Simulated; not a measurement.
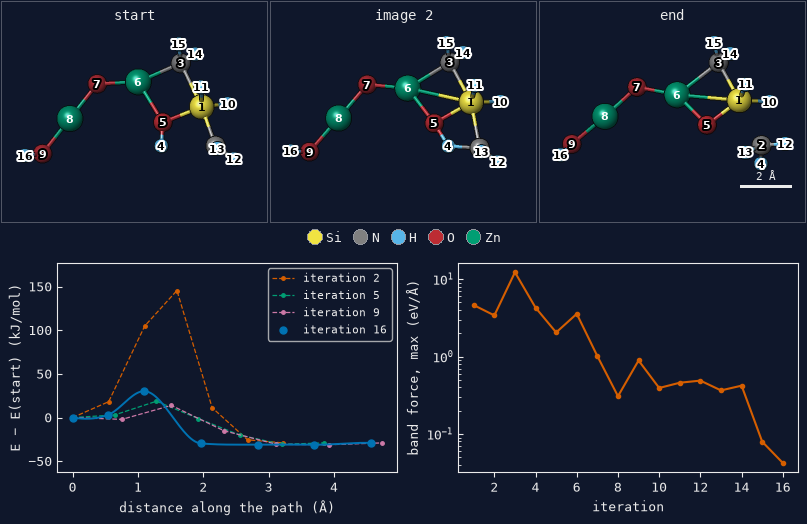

A nudged-elastic-band calculation for Zn$_{2}$SiN$_{2}$H$_{8}$O$_{3}$. Images are numbered from 0 (start) to 6 (end). The plot follows the band through its iterations. The picture is a ball-and-stick view, seen at a tilt.

Computed with RKS PBE0-D4/def2-SVP. Set-up: 5 movable images; climbing image.

**Judge this run.**

The run is converged, with reservations. The band converged in 16 iterations. The largest component of the band force went from 4.6 to 0.042 eV/Å. The climbing image converged on the top of the path. The largest force component is 0.45 eV/Å at the start and 0.62 eV/Å at the end; unless such forces sit on atoms held in place, that end is no minimum, and the barrier measured from it can be far off. The first iteration put the highest image at 246.9 kJ/mol. The highest point, image 2, lies 30.2 kJ/mol above the start and 59.3 kJ/mol above the end; the end is at −29.1 kJ/mol relative to the start. Image 5 lies below both ends, at −31.1 kJ/mol, so an end isn't at the bottom of its valley.

Timing: the run behind this (16 atoms in its input) took 7.3 min of wall time on one NVIDIA H100 GPU, with 5 threads of AMD EPYC 7R13. The host and GPU were shared, so the time is rough. The program was a development build.
